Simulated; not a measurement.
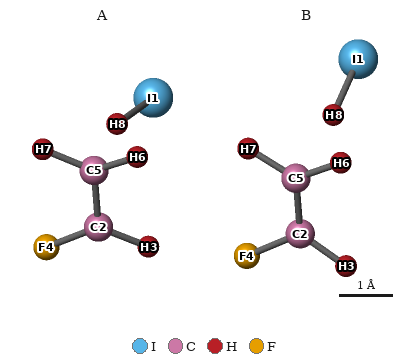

Two geometries of C2H4FI (started from a transition state, displaced along its imaginary mode), drawn at one scale. One is the start of a relaxation, the other its converged end. A ball-and-stick model, seen from a free direction.

These are results of an electronic-structure code, RKS PBE0-D4/def2-TZVP, not measurements. (force threshold 0.005 eV/Å; at most 200 steps)

**Which geometry has the lower energy?**

Structure B is the relaxed one. I1 moves most after the best rigid fit: 0.75 Å. Largest moves by element: I 0.75 Å, H 0.70 Å, C 0.22 Å, F 0.22 Å. Some distances before and after: C5–H8 1.529 → 2.406 Å, I1–C5 3.311 → 4.009 Å, I1–H8 1.832 → 1.621 Å, C2–H3 1.113 → 1.085 Å. Among the angles between lasting bonds that change: H3–C2–F4 109.3° → 112.2°, H6–C5–H7 116.4° → 119.2°, H3–C2–C5 123.1° → 125.6°. The energy falls by 18.0 kcal/mol in 9 accepted moves (10 points after the start). The largest force component goes from 2.7 to 0.0035 eV/Å. The line search rejected the trial step at point 6 of the run, counted from 0.

Cost: the PBE0-D4/def2-TZVP run behind this (8 atoms in its input) took 22 s on 4 threads (processor not recorded). The program was a development build.
